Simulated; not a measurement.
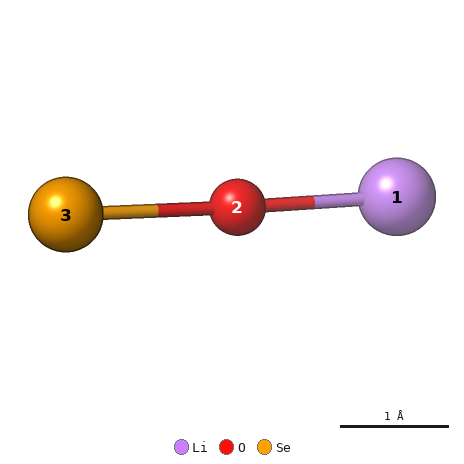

(Drawn from a calculation with the program.)

Orthographic view. Depth is shown by fading: the farther an atom, the more it takes the colour of the background. The species is neutral and a spin doublet. Geometry: atoms displaced at random (about 0.06 Å) from a stationary point of PBE0-D4.

Write a Z-matrix (Å, degrees) in the order of the atom numbers, with these reference atoms: 2 to 1; 3 to 2, 1.

```
Li 
O    1   1.610
Se   2   1.734   1   178.8
```

Run time: the PBE-D4/def2-TZVPP run behind this (3 atoms in its input) took 16 s (wall time) on 2 threads (processor not recorded). The program was a development build.
